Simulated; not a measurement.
# Bond lengths in TiN₀.₉₃₈O₀.₀₆₂

A rock-salt alloy, TiN₀.₉₃₈O₀.₀₆₂, in a cell of 64 atoms. Calculated with the PBE functional (a plane-wave cutoff of 420 eV and 2 × 2 × 2 k-points). The mixed sites were filled at random, and cell and atoms were relaxed.

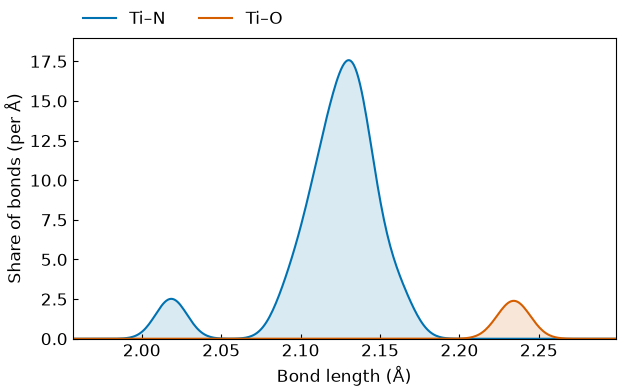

Ti–N bonds average 2.120 Å and Ti–O bonds 2.234 Å. That is a difference of 0.11 Å between atoms that share one kind of site, so the atoms round them have to move. The mean over all bonds is 2.127 Å. The curves are smoothed by 0.010 Å.

Cost of the run (cell relaxation, PBE, Ti16N15O, 64 atoms, k-mesh 2×2×2, cutoff 420 eV): 4.9 min of wall time on 4 threads of Arm Neoverse V1, shared host.
